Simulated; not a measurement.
MoSi$_{2}$: single-point calculation

MoSi$_{2}$ (6 atoms in the cell), computed with DFT, r2SCAN+rVV10, plane waves, PAW, no spin polarisation.

The structure was built on a prototype by a generator. The geometry comes from this level: r2scan-rvv10. Figures and captions count atoms from 1; the log counts them from 0 in places.

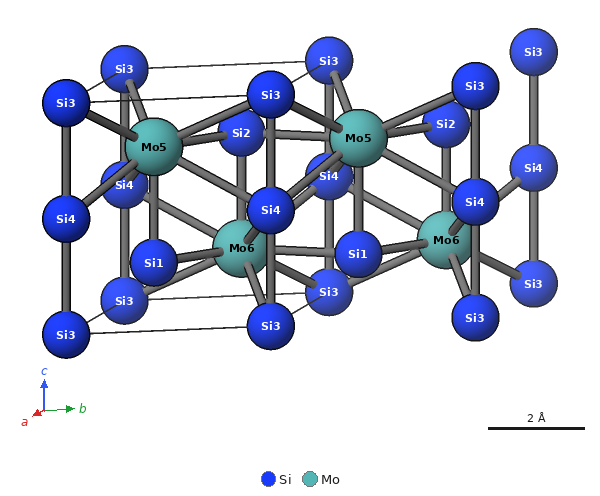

The input geometry (ball-and-stick view of the cell of the calculation, repeated 1 × 2 × 1, seen slightly off an axis; atoms are numbered from 1 in the order of the input). An atom can appear more than once, as a periodic image.

Input file:
```yaml
crystal:
  lattice:
    - [4.4275105319, -3.1e-09, 0.0]
    - [-2.2137552633, 3.8343365977, 0.0]
    - [0.0, 0.0, 4.9300884366]
  atoms:
    - { symbol: Si, position: [0.6666666667, 0.3333333333, 0.25] }
    - { symbol: Si, position: [0.3333333333, 0.6666666667, 0.75] }
    - { symbol: Si, position: [0.0, 0.0, 0.0] }
    - { symbol: Si, position: [0.0, 0.0, 0.5] }
    - { symbol: Mo, position: [0.6666666667, 0.3333333333, 0.75] }
    - { symbol: Mo, position: [0.3333333333, 0.6666666667, 0.25] }
kpoints:
  mp_grid: { grid: [12, 12, 6] }
  band_path:
    path:
      - [0.0, 0.0, 0.0]
      - [0.5, 0.0, 0.0]
      - [0.3333333333, 0.3333333333, 0.0]
      - [0.0, 0.0, 0.5]
      - [0.5, 0.0, 0.5]
      - [0.3333333333, 0.3333333333, 0.5]
    npoints: 1
hamiltonian:
  xc: r2scan
  dispersion: rvv10
scf:
  occupations: { method: fermi_dirac, width: 0.03 }
  n_extra_bands: 5
output:
  forces: true
  stress: true
  eigenvalues: true
```

Machine: 2 threads of Arm Neoverse V2, 24 GiB of memory available, shared host.

Launched with:
```bash
dft run input.yaml --threads 2 --pin off --max-ram 2211MiB --backend cpu --events-out ev --progress --plain --runs-dir out
```

Log:
```
scf.n_extra_bands = 5 over 22 filled bands (N_el = 44.0): the run solves 27 bands
Engine: dft, aarch64-unknown-linux-gnu
Pseudopotentials: kind: paw
Pseudopotential: Si, paw, valence charge 4, recommended cutoff 500 eV (meta_gga), Si.paw
Pseudopotential: Mo, paw, valence charge 14, recommended cutoff 500 eV (meta_gga), Mo.paw
Functional definition: r2SCAN+rVV10
  parameter k0 = 0.174
  parameter k1 = 0.065
  parameter a1 = 4.9479
  exchange = r2scan_x(k0 = k0, k1 = k1, a1 = a1)
  correlation = r2scan_c + rvv10(11.95, 0.0093)
Crystal: 6 atoms, lattice volume = 83.696 Å³
Basis set: ecut = 500 eV, 2117 PW (Γ), exchange–correlation on 160×160×180 points (64 copies of the dense FFT grid, shifted against one another)
Bands: 27, of which v1, the nominal top of the filled ones, is band 22 counted from 1 (21 counted from 0)
Symmetry: 24 space group operations
Space group: P63/mmc (ITA 194), of the structure as read, at distance tolerance 4.4e-5 Å
k-points: 76 of 864
Non-local potential: Si, projectors of the file, l = 0: 2, l = 1: 2, l = 2: 2
Non-local potential: Mo, projectors of the file, l = 0: 3, l = 1: 2, l = 2: 2, l = 3: 1
PAW form: soft (Blöchl's): semilocal exchange-correlation on the pseudo side does not see the compensation charge
rVV10 density: all electrons in the spheres
PAW frozen core: Si, regenerated for the run's functional (the file was generated under x = pbe(κ = 0.804, μ = 0.2195149727645171), c = pbe(β = 0.06672455060314922))
PAW frozen core: Mo, regenerated for the run's functional (the file was generated under x = pbe(κ = 0.804, μ = 0.2195149727645171), c = pbe(β = 0.06672455060314922))
PAW one-centre angular grid: Si, 302 points (default); XC on 160 Gauss nodes
PAW one-centre angular grid: Mo, 590 points (default); XC on 160 Gauss nodes
Initial density: superposition of atomic densities (neutral atoms: chi_scale 0, normalization atom), corrected by the library's trained network
Initial wavefunctions: pseudopotential atomic-orbital guess
Functional: x = r2scan, c = r2scan + rvv10(b = 11.95, C = 0.0093); τ floored in thin density (d = 2e-4 eV/Å³)
SCF iter   1: F=—  HF=-12484.566399 eV  |F-HF|=—  |Δ(HF+E_count)|=         —  Δρ=1.52e-2  dr2=1.74e-1  dr2_τ=6.10e-2  ethr=1.77e-3  ⟨swp⟩=6.3  Hψ=9519  notcnv=0
preconditioner: auto → Kerker (q_TF=auto, 2.451 Å⁻¹)  [metal: Δε(μ)=0.003 eV  Ē_g=6.435 eV  σ=0.030 eV  W_gap=0.03  n_scr=20 (ndim 8)  ℏωp=21.5 eV  f_vac=0.000  D(μ)=3.88/eV (n_scr^D=28)]
SCF iter   2: F=—  HF=-12484.607518 eV  |F-HF|=—  |Δ(HF+E_count)|=   4.11e-2  Δρ=7.38e-3  dr2=1.80e-2  dr2_τ=5.44e-3  ethr=3.96e-4  ⟨swp⟩=2.9  Hψ=4468  notcnv=0  defer=3
SCF iter   3: F=—  HF=-12484.613722 eV  |F-HF|=—  |Δ(HF+E_count)|=   6.20e-3  Δρ=3.66e-3  dr2=4.79e-3  dr2_τ=1.56e-4  ethr=4.10e-5  ⟨swp⟩=2.0  Hψ=2333  notcnv=0  defer=3
SCF iter   4: F=—  HF=-12484.615478 eV  |F-HF|=—  |Δ(HF+E_count)|=   1.76e-3  Δρ=3.11e-4  dr2=4.40e-5  dr2_τ=1.82e-6  ethr=1.09e-5  ⟨swp⟩=3.0  Hψ=4051  notcnv=0  defer=3
SCF iter   5: F=—  HF=-12484.615498 eV  |F-HF|=—  |Δ(HF+E_count)|=   2.00e-5  Δρ=4.13e-5  dr2=1.03e-6  dr2_τ=1.58e-7  ethr=1.00e-7  ⟨swp⟩=2.0  Hψ=3119  notcnv=0  defer=3
SCF iter   6: F=-12484.615498 eV  HF=-12484.615498 eV  |F-HF|=5.06e-8  |Δ(HF+E_count)|=   1.13e-7  Δρ=9.34e-6  dr2=9.57e-8  dr2_τ=9.83e-9  ethr=2.27e-10  ⟨swp⟩=6.2  Hψ=9424  notcnv=0
SCF 1 converged in 6 iterations: F = -12484.615498 eV  dr2 = 9.57e-8
  greatest PAW one-centre occupation: 0.997 electrons in one spin orbital (limit 2), on the Mo atom at site 5 (counted from 0), in its partial waves of l = 0
```

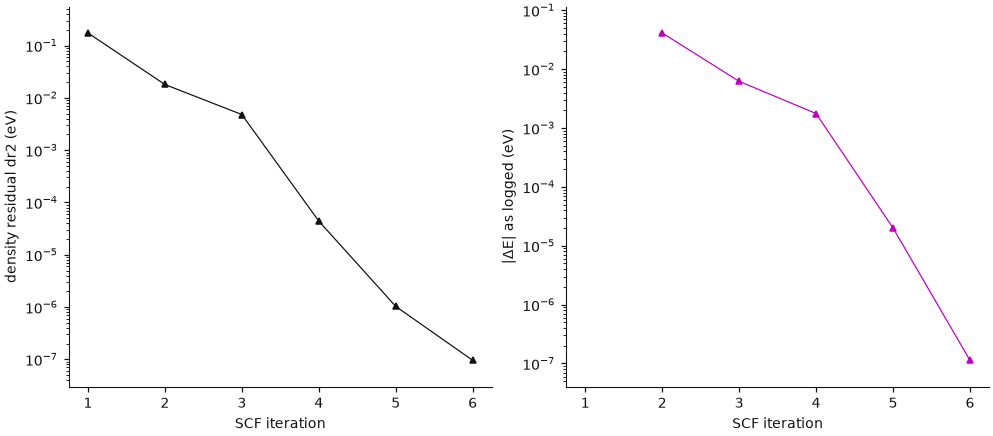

Convergence of the self-consistent field: density residual dr2 and size of the energy change against the SCF iteration. The residual falls at every step.

```
NSCF: frozen V_eff on 6 k-points
SCF converged after 6 iterations
Free energy (F): -12484.615498 eV
Harris-Foulkes:  -12484.615498 eV  (|F-HF|=5.06e-8)
Internal energy: -12484.604765 eV  (E = F + TS)
E sigma→0 (E₀):  -12484.610131 eV
Entropy (-TS):   -0.010733 eV (-1.789 meV/atom)
Fermi energy:    15.735551 eV
--- Per-component energies (eV) ---
  E_band       = -146.921960
  E_kinetic    = 1058.039184
  E_local      = -2314.771435  (includes V_loc(G=0)·N_el)
  E_nonlocal   = 384.270885
  E_hartree    = 852.128797
  E_xc         = -564.241526
  E_vxc        = -722.152826  (∫ρ·V_xc dr)
  E_paw        = -8512.722606  (= ΣΔE_a)
  E_vpaw       = -299.928621  (= ΣTr[D̂ρ^β])
  E_aug_tail   = 0.000017  (compensation charges beyond the density's cutoff)
  E_vtau       = 43.348032  (kinetic-family band-sum trace: ∫τ·v_τ [+ j·A + Jᵃ·Aᵃ] dr)
  E_ewald      = -3386.559941
  E_core_change = -0.748139  (= ΣΔE_core)
  E_smearing   = -0.010733  (= −TS)
  E_closure    = -0.000000  (closes the sum)
  Σ components = -12484.615498   (vs F -12484.615498, Δ=0.00e0)
--- Forces (eV/Å), atoms counted from 1 ---
  atom   1  Si     0.00000000     0.00000000     0.00000000
  atom   2  Si    -0.00000000    -0.00000000     0.00000000
  atom   3  Si     0.00000000     0.00000000     0.00000000
  atom   4  Si    -0.00000000    -0.00000000     0.00000000
  atom   5  Mo    -0.00000000     0.00000000     0.00000000
  atom   6  Mo    -0.00000000    -0.00000000     0.00000000
  max |Σ_I F_I| component: 5.55e-17 eV/Å
--- Stress (GPa, compression-positive) ---
       -0.891214      -0.000000       0.000000
       -0.000000      -0.891214       0.000000
        0.000000       0.000000       0.873404
  P = ⅓ Tr σ = -0.3030 GPa (-3.030 kbar)
--- Band table (eV; the first three rows and the last of 76) ---
  k-point 0: bands = ["-47.3920", "-47.3761", "-21.0733", "-20.9442", "-20.7847", "-20.7847", "-20.7289", "-20.7289", "1.3882", "5.6353", "8.3508", "9.2907", "9.2907", "9.8829", "10.9559", "10.9559", "12.1464", "12.6648", "12.6648", "13.7266", "13.7266", "15.3646", "16.9399", "16.9399", "17.2853", "17.7352", "17.7352"]
  k-point 1: bands = ["-47.3909", "-47.3771", "-21.0661", "-20.9543", "-20.7809", "-20.7809", "-20.7326", "-20.7326", "1.5827", "5.1531", "8.6049", "9.3114", "9.3114", "10.0957", "10.6472", "10.6472", "12.5707", "12.8762", "12.8762", "14.0728", "14.2156", "14.2156", "16.4109", "16.4109", "16.7147", "17.6033", "17.6033"]
  k-point 2: bands = ["-47.3879", "-47.3799", "-21.0455", "-20.9810", "-20.7707", "-20.7707", "-20.7428", "-20.7428", "2.1486", "4.1131", "9.3671", "9.4143", "9.4143", "10.1058", "10.1058", "10.7100", "12.2490", "12.6472", "13.4622", "13.4622", "15.1988", "15.1988", "15.4216", "15.4216", "16.6415", "17.1520", "17.1520"]
  k-point 75: bands = ["-47.3833", "-47.3833", "-21.0274", "-21.0274", "-20.7680", "-20.7680", "-20.7535", "-20.7535", "5.1897", "5.1897", "6.2956", "6.2956", "8.0227", "8.0227", "11.6419", "11.6419", "12.6143", "12.6143", "13.6906", "13.6906", "15.3090", "15.3090", "16.1596", "16.1596", "18.7812", "18.7812", "19.1662"]
```

File bands.tsv:
```
# k_distance	band_0	band_1	band_2	band_3	band_4	band_5	band_6	band_7	band_8	band_9	band_10	band_11	band_12	band_13	band_14	band_15	band_16	band_17	band_18	band_19	band_20	band_21	band_22	band_23	band_24	band_25	band_26
# fermi_ev = 15.735551
# lock_threshold_ev = 1e-6
# [0, 0, 0] at k_distance = 0.000000
# [0.5, 0, 0] at k_distance = 0.819331
# [0.3333333333, 0.3333333333, 0] at k_distance = 1.292373
# [0, 0, 0.5] at k_distance = 2.433045
# [0.5, 0, 0.5] at k_distance = 3.252376
# [0.3333333333, 0.3333333333, 0.5] at k_distance = 3.725417
# levels_relative_to = fermi_ev
# free_energy_ev = -12484.615498
# largest_residual_norms_ev = 1.068e-3 1.208e-3 1.556e-4 1.745e-4 1.588e-4 1.452e-4 1.357e-3 1.460e-3 1.385e-3 1.134e-3 1.223e-3 1.569e-3 1.093e-3 1.182e-3 1.325e-3 1.679e-3 1.127e-3 1.035e-3 5.565e-4 1.128e-3 8.125e-4 8.755e-4 8.459e-4 1.730e-3 1.700e-3 1.692e-3 2.176e-3
0.000000	-63.127585	-63.111619	-36.808811	-36.679735	-36.520202	-36.520202	-36.464410	-36.464410	-14.347351	-10.100223	-7.384775	-6.444897	-6.444897	-5.852631	-4.779641	-4.779641	-3.589124	-3.070713	-3.070713	-2.008972	-2.008972	-0.370972	1.204373	1.204373	1.549787	1.999681	1.999681
0.819331	-63.121786	-63.116511	-36.764293	-36.721634	-36.534461	-36.529981	-36.488473	-36.457789	-12.223877	-11.196299	-9.194915	-7.106997	-6.830341	-5.896908	-4.995729	-4.514164	-3.219579	-3.149910	-2.576086	-2.151203	-0.277902	-0.085551	0.038155	0.155933	0.519490	1.224513	2.007221
1.292373	-63.119091	-63.119091	-36.742799	-36.742799	-36.548180	-36.504447	-36.504447	-36.458791	-11.878973	-10.459105	-10.459105	-7.020835	-6.400817	-5.538738	-5.538738	-4.973420	-4.973420	-2.858732	-1.472215	-1.472215	-1.049109	0.507094	0.722615	1.218587	1.218587	1.219721	1.219721
2.433045	-63.119372	-63.119372	-36.750236	-36.750236	-36.492239	-36.492239	-36.492239	-36.492239	-12.705791	-12.705791	-6.065784	-6.065784	-6.065784	-6.065784	-5.151008	-5.151008	-4.021648	-4.021648	-1.410579	-1.410579	-1.410579	-1.410579	0.595437	0.595437	0.595437	0.595437	2.693618
3.252376	-63.118915	-63.118915	-36.761965	-36.761965	-36.496172	-36.496172	-36.495057	-36.495057	-10.849182	-10.849182	-9.717303	-9.717303	-5.650011	-5.650011	-5.541278	-5.541278	-3.093018	-3.093018	-2.157633	-2.157633	-0.715419	-0.715419	0.886748	0.886748	1.955824	1.955824	3.125247
3.725417	-63.118861	-63.118861	-36.762980	-36.762980	-36.503555	-36.503555	-36.489011	-36.489011	-10.545843	-10.545843	-9.439905	-9.439905	-7.712866	-7.712866	-4.093699	-4.093699	-3.121242	-3.121242	-2.044985	-2.044985	-0.426560	-0.426560	0.424054	0.424054	3.045623	3.045623	3.430644
```

Key numbers:

| quantity | value |
| --- | --- |
| outcome | converged |
| space group (tolerance 0.01 Å) | P6₃/mmc (194) |
| electrons treated | 44 |
| free energy | −12484.6155 eV |
| Fermi energy | 15.736 eV |
| band gap | none (metallic) |
| pressure | −0.30 GPa |
| largest force (length of the vector) | under 0.001 eV/Å |
| wall time | 14 s (CPU time 27 s) |
| peak memory | 0.79 GiB |
